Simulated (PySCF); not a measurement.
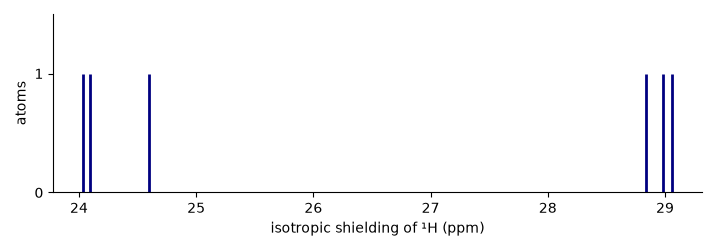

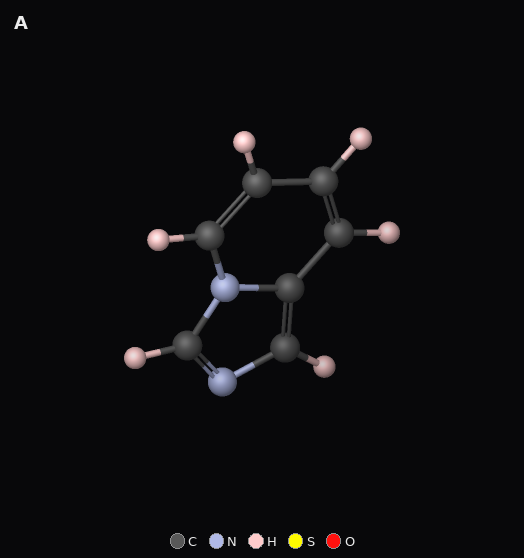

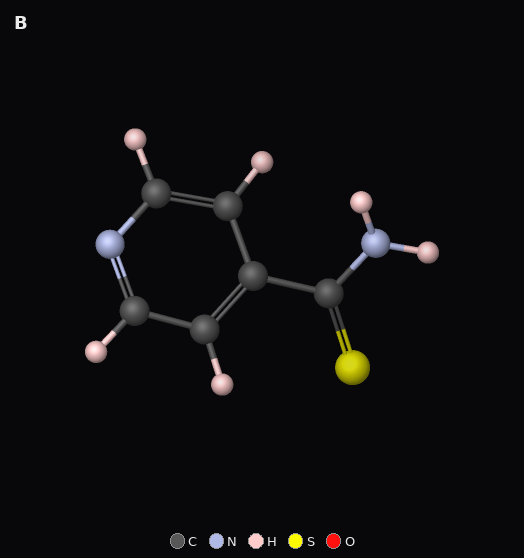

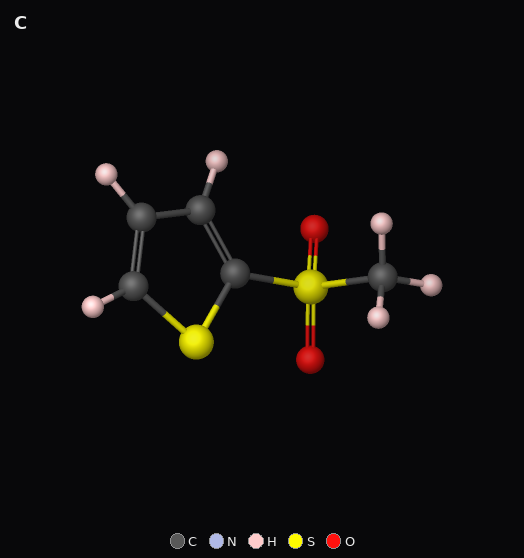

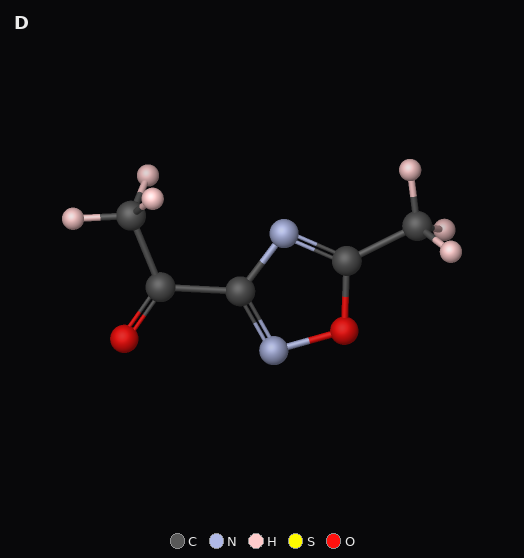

The sticks are computed shieldings of one of the molecules, for one fixed geometry (PBE0-D3(BJ)/def2-TZVP) without averaging over rotations. Low shielding means a high chemical shift. Method: GIAO WP04/pcSseg-2 NMR shielding, non-relativistic, IEF-PCM chloroform (PySCF 2.14.0).

Which molecule gives this pattern?

Answer. C, `CS(=O)(=O)c1cccs1`. Its 6 H atoms give lines at 24.03, 24.10, 24.60, 28.83, 28.98, 29.06 ppm.

Run times: 4 timed runs behind this (WP04/pcSseg-2 NMR shielding; inputs of 15 atoms) took 2.3 to 3.4 min of wall time each, on 2 threads of Intel Xeon at 2.5 GHz. The hosts were shared, so the times are rough.
